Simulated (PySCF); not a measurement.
C₆H₅B₂ (SMILES C#CC1=CBC=[C]B1) (doublet)

```yaml
atoms:
  - { symbol: C, position_ang: [3.2209, 0.2822, -0.2180] }
  - { symbol: C, position_ang: [2.0228, 0.2073, -0.1215] }
  - { symbol: C, position_ang: [0.6228, 0.1301, -0.0041] }
  - { symbol: C, position_ang: [-0.0717, -0.9603, -0.4810] }
  - { symbol: B, position_ang: [-1.5628, -1.0835, -0.3777] }
  - { symbol: C, position_ang: [-2.3470, 0.1194, 0.3214] }
  - { symbol: C, position_ang: [-1.4788, 0.9972, 0.6714] }
  - { symbol: B, position_ang: [-0.0658, 1.3467, 0.6911] }
  - { symbol: H, position_ang: [4.2649, 0.3340, -0.3093] }
  - { symbol: H, position_ang: [0.5253, -1.7405, -0.9452] }
  - { symbol: H, position_ang: [-2.2297, -1.9675, -0.7527] }
  - { symbol: H, position_ang: [-3.4108, 0.0617, 0.4113] }
  - { symbol: H, position_ang: [0.5055, 2.2738, 1.0966] }
```

Geometry: GFN2-xTB.

Computed with UKS B3LYP, pcH-1 on B C H, non-relativistic, mean-field spin-orbit, GIAO (PySCF 2.14.0, density-fitted response routines).

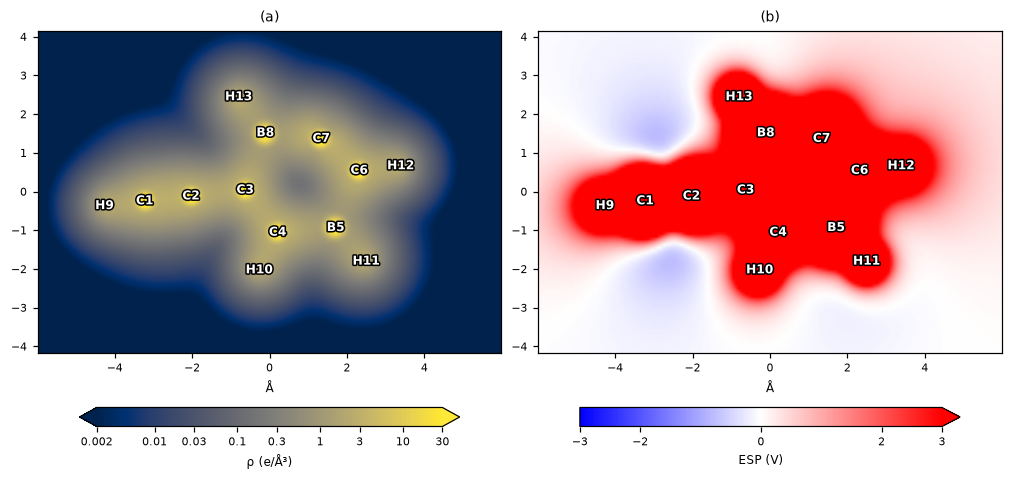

Figure 1. (a) electron density; (b) molecular electrostatic potential on the molecular plane.

> Read the bonding off the picture.

The plane passes through C, B and H nuclei.
C–C (1.20 Å): ρ at the midpoint is about 2.8 e/Å³.
C–B (1.46 Å): the density is about 1.6 e/Å³ at the midpoint.
C–H (1.05 Å): ρ is about 2.2 e/Å³ halfway.
C–C (1.28 Å): ρ is about 2.5 e/Å³ halfway.
C–C (1.38 Å): ρ is about 2.1 e/Å³ halfway.
In this plane, outside the dense part of the molecule, the potential is most negative (−0.8 V) near C1.

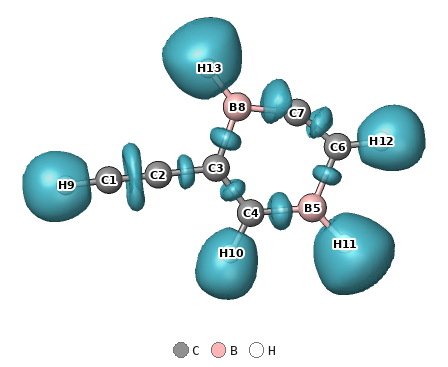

Figure 2. Isosurface of the electron localisation function at 0.85 (cyan), seen across its widest extent. Core shells and regions of very low density are left out.

> What do the ELF domains correspond to?

The ELF exceeds this value in four regions between bonded B–C atoms (shared pairs), four regions between bonded C–C atoms (shared pairs) and five regions around hydrogen nuclei. Profiles from the grid: C–C (1.20 Å): the ELF peaks at about 0.85 between the atoms: a short, multiple covalent bond. C–B (1.46 Å): the ELF peaks at about 0.95 between the atoms; a covalent bond.

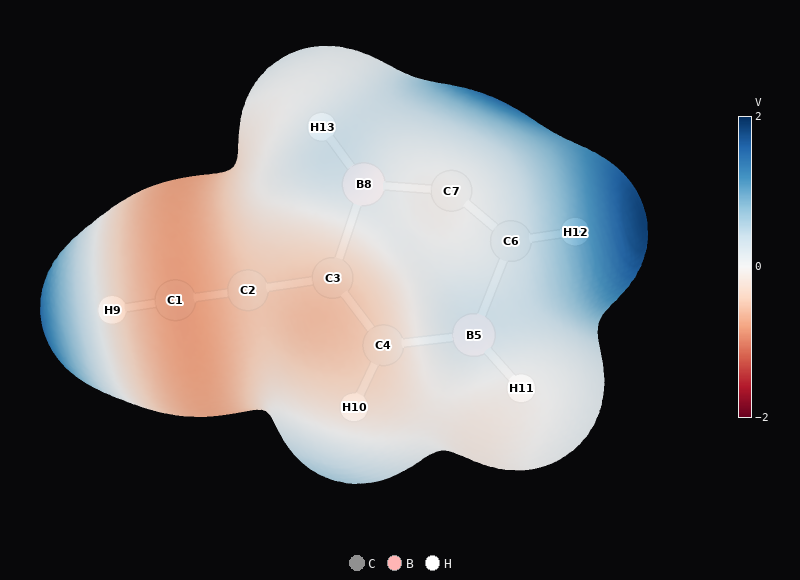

Figure 3. The electrostatic potential painted on the density surface at 0.002 e/bohr³, seen at a tilt; red is negative and blue positive.

> Which sites attract a positive test charge, and which a negative one?

A positive charge is drawn to the negative regions and a negative charge to the positive ones. The most negative region (about −0.8 V) lies over C1 and C2, the most positive (about +1.8 V) over H12.

The PySCF run behind this (13 atoms in its input) took 57 s of wall time on one thread of Arm Neoverse V2, with a peak memory of 0.91 GiB. The host was shared with other jobs, which can slow a run.
